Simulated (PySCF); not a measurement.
C3H9BO2Si (SMILES O[SiH](O)BC1CC1)

```yaml
atoms:
  - { symbol: O, position_ang: [3.0134, 0.8632, -0.1958] }
  - { symbol: Si, position_ang: [1.6705, -0.0874, -0.0462] }
  - { symbol: O, position_ang: [1.2746, 0.0999, 1.5297] }
  - { symbol: B, position_ang: [0.1823, 0.3926, -1.2231] }
  - { symbol: C, position_ang: [-1.2893, 0.1484, -0.8624] }
  - { symbol: C, position_ang: [-1.7829, 0.3697, 0.5667] }
  - { symbol: C, position_ang: [-1.6882, -1.0081, 0.0503] }
  - { symbol: H, position_ang: [3.4100, 0.9943, -1.0499] }
  - { symbol: H, position_ang: [2.1695, -1.4786, -0.2063] }
  - { symbol: H, position_ang: [1.9797, 0.1625, 2.1696] }
  - { symbol: H, position_ang: [0.4003, 0.8380, -2.2917] }
  - { symbol: H, position_ang: [-2.0471, 0.3779, -1.6076] }
  - { symbol: H, position_ang: [-2.7557, 0.8254, 0.6780] }
  - { symbol: H, position_ang: [-1.0556, 0.6864, 1.2960] }
  - { symbol: H, position_ang: [-2.5932, -1.5399, -0.2036] }
  - { symbol: H, position_ang: [-0.8957, -1.6352, 0.4264] }
```

Geometry: GFN2-xTB.

Method: wB97X-D/def2-SVPD, SCF density, gas phase in PySCF 2.14.0.

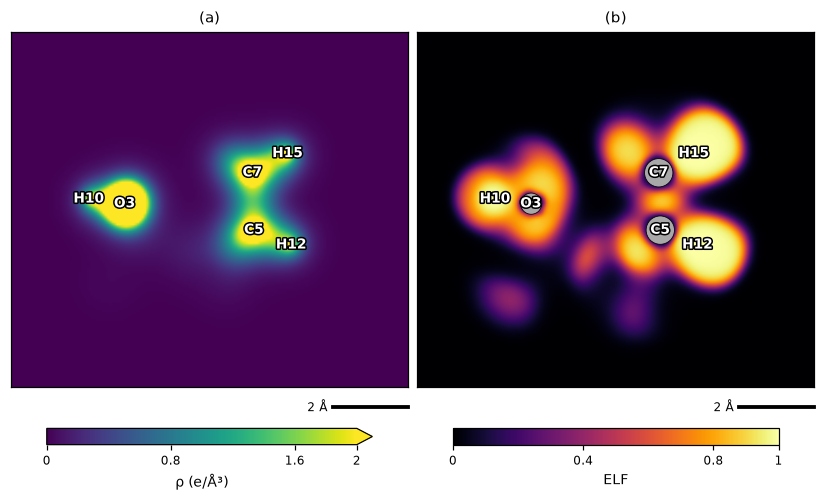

Figure 1. (a) total electron density; (b) ELF on the plane of atoms C5, C7 and H15. Grey discs cover the atomic cores in the ELF map.

Interpret the plot.

Answer. Atoms in the plane: O, C and H. O–H (0.95 Å): ρ is about 3.7 e/Å³ halfway; the ELF climbs to about 1 towards the hydrogen, as it does in any bond to H: an ordinary covalent bond to hydrogen. C–C (1.53 Å): the density is about 1.5 e/Å³ at the midpoint; the ELF peaks at about 0.85 between the atoms; a shared electron pair. C–H (1.09 Å): the density is about 2 e/Å³ at the midpoint; the ELF climbs to about 1 towards the hydrogen; an ordinary covalent bond to hydrogen. The ELF also peaks beside O3, away from the bonds: lone-pair regions.

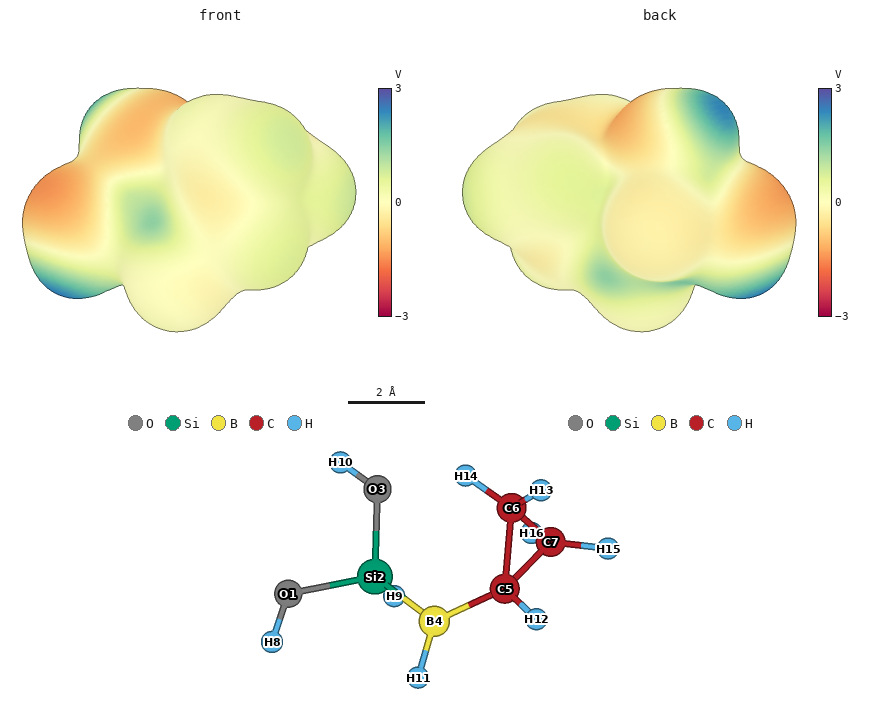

Figure 2. The molecular electrostatic potential painted on the density surface at 0.002 e/bohr³, seen from the front and from behind; red is negative and blue positive. The bare structure is drawn below in the same view.

Which sites attract a positive test charge, and which a negative one?

Answer. A positive charge is drawn to the negative regions and a negative charge to the positive ones. The most negative region (about −1.4 V) lies over O1, the most positive (about +2.4 V) over H8 and H10. O1 is a likely acceptor of a hydrogen bond.

What dipole moment does the calculation give?

Answer. Its dipole moment is 0.94 D.

Timing: the TDDFT wB97X-D/def2-SVPD run behind this (16 atoms in its input) took 92 s of wall time on one thread of Arm Neoverse N1, with a peak memory of 0.92 GiB. The host was shared with other jobs, which can slow a run.
